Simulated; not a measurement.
Band-structure calculation of GaAs

GaAs (P6₃mc, 4 atoms in the cell), computed with DFT, r2SCAN with spin-orbit coupling, plane waves, PAW.

The structure was built on a prototype by a generator. The geometry comes from this level: r2SCAN (a point of a series of strains). Figures and captions count atoms from 1; the log counts them from 0 in places.

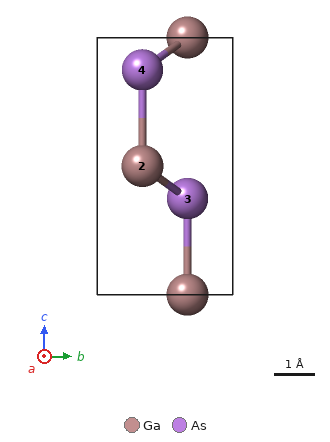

Figure 1. The input geometry (ball-and-stick view of the cell of the calculation, along the a axis; atoms are numbered from 1 in the order of the input).

### Input
```yaml
crystal:
  lattice:
    - [3.9943924251, 0.0, 0.0]
    - [-1.9971962126, 3.4592453128, 0.0]
    - [0.0, 0.0, 6.5845663789]
  atoms:
    - { symbol: Ga, position: [0.3333333333, 0.6666666667, 0.0005888405] }
    - { symbol: Ga, position: [0.6666666667, 0.3333333333, 0.5005888405] }
    - { symbol: As, position: [0.3333333333, 0.6666666667, 0.3744111595] }
    - { symbol: As, position: [0.6666666667, 0.3333333333, 0.8744111595] }
kpoints:
  mp_grid: { grid: [12, 12, 4] }
  band_path:
    path:
      - [0.0, 0.0, 0.0]
      - [0.5, 0.0, 0.0]
      - [0.3333333333, 0.3333333333, 0.0]
      - [0.0, 0.0, 0.5]
      - [0.5, 0.0, 0.5]
      - [0.3333333333, 0.3333333333, 0.5]
    npoints: 1
hamiltonian:
  xc: r2scan
scf:
  occupations: { method: fermi_dirac, width: 0.02 }
  n_extra_bands: 10
magnetization:
  noncollinear: true
  spin_orbit: true
output:
  forces: true
  stress: true
  eigenvalues: true
```

### Output
```
scf.n_extra_bands = 10 over 56 filled bands (N_el = 56.0): the run solves 66 bands
Engine: dft, x86_64-unknown-linux-gnu
Pseudopotentials: kind: paw_fr
Pseudopotential: Ga, paw_fr, valence charge 13, recommended cutoff 500 eV (meta_gga), Ga.paw#standard-fr
Pseudopotential: As, paw_fr, valence charge 15, recommended cutoff 500 eV (meta_gga), As.paw#standard-fr
Functional definition: r2SCAN
  parameter k0 = 0.174
  parameter k1 = 0.065
  parameter a1 = 4.9479
  exchange = r2scan_x(k0 = k0, k1 = k1, a1 = a1)
  correlation = r2scan_c
non-collinear run that drives no moment, with spin-orbit: no starting moment large enough to seed its density (crystal.atoms[].spin), no starting occupations that ask for one, no magnetisation constraint and no magnetic field, so the semilocal B_xc is pinned to zero
Crystal: 4 atoms, lattice volume = 90.983 Å³
Basis set: ecut = 500 eV, 2311 PW (Γ), exchange–correlation on 120×120×200 points (64 copies of the dense FFT grid, shifted against one another)
Bands: 66, of which v1, the nominal top of the filled ones, is band 56 counted from 1 (55 counted from 0)
Symmetry: 12 space group operations + 12 with time reversal
Magnetic group: BNS 186.204 (UNI 1434), of the structure as read, at distance tolerance 4.5e-5 Å
k-points: 57 of 576 (time reversal used)
Projection manifold: j_resolved (fully-relativistic pseudo-atomic orbitals)
Non-local potential: Ga, projectors of the file, l = 0: 2, l = 1: 4, l = 2: 6, l = 3: 2
Non-local potential: As, projectors of the file, l = 0: 2, l = 1: 4, l = 2: 6, l = 3: 2
PAW form: soft (Blöchl's): semilocal exchange-correlation on the pseudo side does not see the compensation charge
PAW frozen core: Ga, regenerated for the run's functional (the file was generated under x = pbe(κ = 0.804, μ = 0.2195149727645171), c = pbe(β = 0.06672455060314922))
PAW frozen core: As, regenerated for the run's functional (the file was generated under x = pbe(κ = 0.804, μ = 0.2195149727645171), c = pbe(β = 0.06672455060314922))
PAW one-centre angular grid: Ga, 590 points (default); XC on 224 Gauss nodes
PAW one-centre angular grid: As, 590 points (default); XC on 257 of its mesh's 2695 points in the sphere
Initial density: superposition of atomic densities (chi_scale 0.1, normalization cell, long waves kept (reshape's long-wave potential 0.00 eV rms))
Initial wavefunctions: pseudopotential atomic-orbital guess
Functional: x = r2scan, c = r2scan; τ floored in thin density (d = 2e-4 eV/Å³)
iter 1 solved again at ethr=1.69e-3 eV; its pass at ethr=3.10e-3 eV (dr2=9.49e-1 eV) is discarded
SCF iter   1: F=—  HF=-17300.475182 eV  |F-HF|=—  |Δ(HF+E_count)|=         —  Δρ=4.22e-2  dr2=9.48e-1  dr2_τ=2.59e-3  dr2_m=0.00e0 (ungated)  ethr=1.69e-3  |M|=0.00e0 ∫|m|=0.00e0 μB  |m|>n=0.0e0 m-floor=0.0e0 τ_xc=0.0e0  β_m=0.30  ⟨swp⟩=1.1  Hψ=20323  notcnv=0
preconditioner: auto → Resta (q_TF=auto, 2.516 Å⁻¹)  ε∞=3.3  [insulator: Δε(μ)=0.653 eV  Ē_g=15.283 eV  σ=0.020 eV  W_gap=1.00  n_scr=22 (ndim 8)  ℏωp=23.4 eV  f_vac=0.014  D(μ)=0.00/eV (n_scr^D=0)  ε∞_Penn≈3.3]
spin=Noncollinear: Resta preconditioning applied to the charge; magnetization (m_x, m_y, m_z) channels mix plain (no charge-response kernel on spin).
SCF iter   2: F=—  HF=-17300.500067 eV  |F-HF|=—  |Δ(HF+E_count)|=   2.49e-2  Δρ=3.08e-2  dr2=5.41e-1  dr2_τ=7.53e-4  dr2_m=0.00e0 (ungated)  ethr=1.69e-3  |M|=0.00e0 ∫|m|=0.00e0 μB  |m|>n=0.0e0 m-floor=0.0e0 τ_xc=0.0e0  β_m=0.65  ⟨swp⟩=2.0  Hψ=4332  notcnv=0
SCF iter   3: F=—  HF=-17300.528943 eV  |F-HF|=—  |Δ(HF+E_count)|=   2.89e-2  Δρ=5.07e-3  dr2=2.94e-2  dr2_τ=1.17e-4  dr2_m=0.00e0 (ungated)  ethr=9.65e-4  |M|=0.00e0 ∫|m|=0.00e0 μB  |m|>n=0.0e0 m-floor=0.0e0 τ_xc=0.0e0  β_m=0.57  ⟨swp⟩=3.6  Hψ=5446  notcnv=0
SCF iter   4: F=—  HF=-17300.515300 eV  |F-HF|=—  |Δ(HF+E_count)|=   1.36e-2  Δρ=2.79e-3  dr2=5.03e-3  dr2_τ=8.84e-6  dr2_m=0.00e0 (ungated)  ethr=5.24e-5  |M|=0.00e0 ∫|m|=0.00e0 μB  |m|>n=0.0e0 m-floor=0.0e0 τ_xc=0.0e0  β_m=0.78  ⟨swp⟩=3.1  Hψ=6928  notcnv=0
SCF iter   5: F=—  HF=-17300.516629 eV  |F-HF|=—  |Δ(HF+E_count)|=   1.33e-3  Δρ=7.94e-4  dr2=2.54e-4  dr2_τ=2.23e-6  dr2_m=0.00e0 (ungated)  ethr=8.98e-6  |M|=0.00e0 ∫|m|=0.00e0 μB  |m|>n=0.0e0 m-floor=0.0e0 τ_xc=0.0e0  β_m=0.70  ⟨swp⟩=3.0  Hψ=7524  notcnv=0
SCF iter   6: F=—  HF=-17300.516109 eV  |F-HF|=—  |Δ(HF+E_count)|=   5.20e-4  Δρ=3.26e-4  dr2=5.82e-5  dr2_τ=2.27e-7  dr2_m=0.00e0 (ungated)  ethr=4.54e-7  |M|=0.00e0 ∫|m|=0.00e0 μB  |m|>n=0.0e0 m-floor=0.0e0 τ_xc=0.0e0  β_m=0.76  ⟨swp⟩=2.0  Hψ=6954  notcnv=0
SCF iter   7: F=—  HF=-17300.516255 eV  |F-HF|=—  |Δ(HF+E_count)|=   1.47e-4  Δρ=1.06e-4  dr2=8.95e-6  dr2_τ=3.14e-8  dr2_m=0.00e0 (ungated)  ethr=1.04e-7  |M|=0.00e0 ∫|m|=0.00e0 μB  |m|>n=0.0e0 m-floor=0.0e0 τ_xc=0.0e0  β_m=0.88  ⟨swp⟩=2.0  Hψ=6954  notcnv=0
SCF iter   8: F=—  HF=-17300.516262 eV  |F-HF|=—  |Δ(HF+E_count)|=   6.90e-6  Δρ=1.77e-5  dr2=3.16e-7  dr2_τ=1.01e-9  dr2_m=0.00e0 (ungated)  ethr=1.60e-8  |M|=0.00e0 ∫|m|=0.00e0 μB  |m|>n=0.0e0 m-floor=0.0e0 τ_xc=0.0e0  β_m=0.94  ⟨swp⟩=3.0  Hψ=5848  notcnv=0
SCF iter   9: F=-17300.516263 eV  HF=-17300.516263 eV  |F-HF|=3.49e-9  |Δ(HF+E_count)|=   2.81e-7  Δρ=3.04e-6  dr2=1.09e-8  dr2_τ=2.30e-11  dr2_m=0.00e0 (ungated)  ethr=1.79e-10  |M|=0.00e0 ∫|m|=0.00e0 μB  |m|>n=0.0e0 m-floor=0.0e0 τ_xc=0.0e0  ⟨swp⟩=5.3  Hψ=13588  notcnv=0
SCF 1 converged in 9 iterations: F = -17300.516263 eV  dr2 = 1.09e-8
  greatest PAW one-centre occupation: 0.999 electrons in one spin orbital (limit 2), on the As atom at site 3 (counted from 0), in its partial waves of l = 2
NSCF: frozen V_eff on 6 k-points
SCF converged after 9 iterations
Magnetization: |M| = 0.0000 μB,  M = (+0.0000, +0.0000, +0.0000) μB
Absolute magnetization: 0.0000 μB (∫|m|)
  site 0: m = (+0.0000, +0.0000, +0.0000) μB, |m| = 0.0000 μB  (R = 1.01 Å)
  site 1: m = (+0.0000, +0.0000, +0.0000) μB, |m| = 0.0000 μB  (R = 1.01 Å)
  site 2: m = (+0.0000, +0.0000, +0.0000) μB, |m| = 0.0000 μB  (R = 1.01 Å)
  site 3: m = (+0.0000, +0.0000, +0.0000) μB, |m| = 0.0000 μB  (R = 1.01 Å)
Free energy (F): -17300.516263 eV
Harris-Foulkes:  -17300.516263 eV  (|F-HF|=3.49e-9)
Internal energy: -17300.516263 eV  (E = F + TS)
E sigma→0 (E₀):  -17300.516263 eV
Fermi energy:    8.483679 eV
--- Per-component energies (eV) ---
  E_band       = -666.563281
  E_kinetic    = 436.974648
  E_local      = -7873.027125  (includes V_loc(G=0)·N_el)
  E_nonlocal   = -484.915677
  E_hartree    = 3969.680090
  E_xc         = -273.080857
  E_vxc        = -287.614412  (∫ρ·V_xc dr)
  E_paw        = -7694.117644  (= ΣΔE_a)
  E_vpaw       = -412.360877  (= ΣTr[D̂ρ^β])
  E_aug_tail   = -0.000083  (compensation charges beyond the density's cutoff)
  E_vtau       = 15.015669  (kinetic-family band-sum trace: ∫τ·v_τ [+ j·A + Jᵃ·Aᵃ] dr)
  E_ewald      = -5377.868710
  E_core_change = -4.160905  (= ΣΔE_core)
  E_smearing   = -0.000000  (= −TS)
  E_closure    = -0.000000  (closes the sum)
  Σ components = -17300.516263   (vs F -17300.516263, Δ=0.00e0)
--- Forces (eV/Å), atoms counted from 1 ---
  atom   1  Ga     0.00000000    -0.00000000    -0.00497139
  atom   2  Ga     0.00000000     0.00000000    -0.00497139
  atom   3  As     0.00000000    -0.00000000     0.00497014
  atom   4  As    -0.00000000     0.00000000     0.00497014
  max |Σ_I F_I| component: 2.51e-6 eV/Å
--- Stress (GPa, compression-positive) ---
       -0.034516      -0.000000      -0.000000
       -0.000000      -0.034516      -0.000000
       -0.000000       0.000000       0.056965
  P = ⅓ Tr σ = -0.0040 GPa (-0.040 kbar)
--- Band table (eV; the first three rows and the last of 57) ---
  k-point 0: bands = ["-28.3594", "-28.3594", "-28.3587", "-28.3587", "-28.3564", "-28.3564", "-28.3562", "-28.3562", "-27.6342", "-27.6342", "-27.6337", "-27.6337", "-27.6268", "-27.6268", "-27.6258", "-27.6258", "-27.6255", "-27.6255", "-27.6253", "-27.6253", "-7.6523", "-7.6523", "-7.6255", "-7.6255", "-7.6237", "-7.6237", "-7.6170", "-7.6170", "-7.2143", "-7.2143", "-7.1966", "-7.1966", "-7.1599", "-7.1599", "-7.1455", "-7.1455", "-7.1429", "-7.1429", "-7.1210", "-7.1210", "-5.3197", "-5.3197", "-3.5016", "-3.5016", "1.0543", "1.0543", "6.5484", "6.5484", "6.7467", "6.7467", "7.6311", "7.6311", "7.9509", "7.9509", "8.0536", "8.0536", "8.9137", "8.9137", "9.0249", "9.0249", "11.6593", "11.6593", "11.7862", "11.7862", "12.1370", "12.1370"]
  k-point 1: bands = ["-28.3593", "-28.3593", "-28.3588", "-28.3588", "-28.3564", "-28.3564", "-28.3563", "-28.3563", "-27.6341", "-27.6341", "-27.6337", "-27.6337", "-27.6267", "-27.6267", "-27.6260", "-27.6260", "-27.6255", "-27.6255", "-27.6253", "-27.6253", "-7.6478", "-7.6478", "-7.6276", "-7.6276", "-7.6243", "-7.6243", "-7.6183", "-7.6183", "-7.2132", "-7.2132", "-7.2005", "-7.2005", "-7.1580", "-7.1580", "-7.1483", "-7.1483", "-7.1396", "-7.1396", "-7.1241", "-7.1241", "-5.1310", "-5.1310", "-3.9006", "-3.9006", "1.8259", "1.8259", "5.8521", "5.8521", "6.6988", "6.6988", "6.8994", "6.8994", "7.5933", "7.5933", "7.8076", "7.8076", "9.2246", "9.2246", "10.1151", "10.1151", "11.9150", "11.9150", "12.0283", "12.0283", "12.3049", "12.3049"]
  k-point 2: bands = ["-28.3590", "-28.3590", "-28.3590", "-28.3590", "-28.3563", "-28.3563", "-28.3563", "-28.3563", "-27.6339", "-27.6339", "-27.6339", "-27.6339", "-27.6263", "-27.6263", "-27.6263", "-27.6263", "-27.6254", "-27.6254", "-27.6254", "-27.6254", "-7.6374", "-7.6374", "-7.6374", "-7.6374", "-7.6214", "-7.6214", "-7.6214", "-7.6214", "-7.2083", "-7.2083", "-7.2083", "-7.2083", "-7.1535", "-7.1535", "-7.1535", "-7.1535", "-7.1319", "-7.1319", "-7.1319", "-7.1319", "-4.6043", "-4.6043", "-4.6043", "-4.6043", "3.6194", "3.6194", "3.6194", "3.6194", "7.1028", "7.1028", "7.1028", "7.1028", "7.3102", "7.3102", "7.3102", "7.3102", "9.7713", "9.7713", "9.7713", "9.7713", "12.5275", "12.5275", "12.5275", "12.5275", "12.6330", "12.6330"]
  k-point 56: bands = ["-28.3589", "-28.3589", "-28.3588", "-28.3588", "-28.3558", "-28.3558", "-28.3556", "-28.3556", "-27.6335", "-27.6335", "-27.6333", "-27.6333", "-27.6265", "-27.6265", "-27.6263", "-27.6263", "-27.6245", "-27.6245", "-27.6244", "-27.6244", "-7.6856", "-7.6856", "-7.6451", "-7.6451", "-7.6116", "-7.6116", "-7.5935", "-7.5935", "-7.2510", "-7.2510", "-7.1983", "-7.1983", "-7.1497", "-7.1497", "-7.1386", "-7.1386", "-7.1367", "-7.1367", "-7.1203", "-7.1203", "-2.8771", "-2.8771", "-2.8765", "-2.8765", "1.0292", "1.0292", "1.0770", "1.0770", "3.9508", "3.9508", "4.0200", "4.0200", "6.1013", "6.1013", "6.1443", "6.1443", "10.3359", "10.3359", "10.3724", "10.3724", "12.9910", "12.9910", "13.0595", "13.0595", "14.5646", "14.5646"]
```

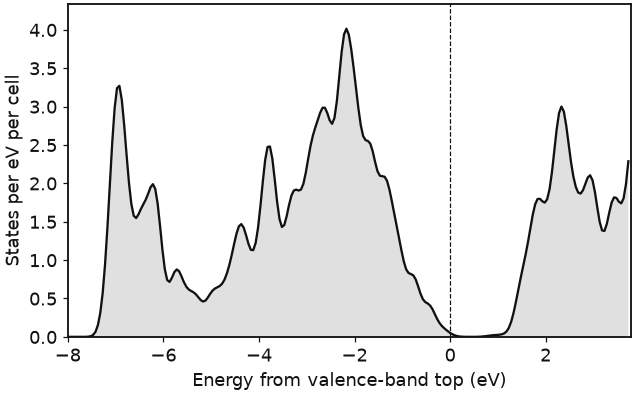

Figure 2. Density of states (the curve is built from the levels of the k mesh with Gaussians 0.3 eV wide, which also blur the band edges), with energies from the valence-band top. There is a gap of 0.86 eV on the k-point mesh. Small ripples come from the finite k-point mesh.

### Summary

| quantity | value |
| --- | --- |
| outcome | converged |
| space group (tolerance 0.01 Å) | P6₃mc (186) |
| electrons treated | 56 |
| free energy | −17300.5163 eV |
| Fermi energy | 8.484 eV |
| gap on the k-point mesh | 0.86 eV |
| net moment of the cell | 0.00 μB |
| integrated absolute moment | 0.00 μB |
| pressure | 0.00 GPa |
| largest force (length of the vector) | 0.005 eV/Å |
| hardware | 1 × NVIDIA H100 80GB HBM3, 2 threads of AMD EPYC (Zen 3), 1656 GiB of memory available, shared host |
| wall time | 11 s (CPU time 15 s) |
| peak memory | 1.3 GiB |
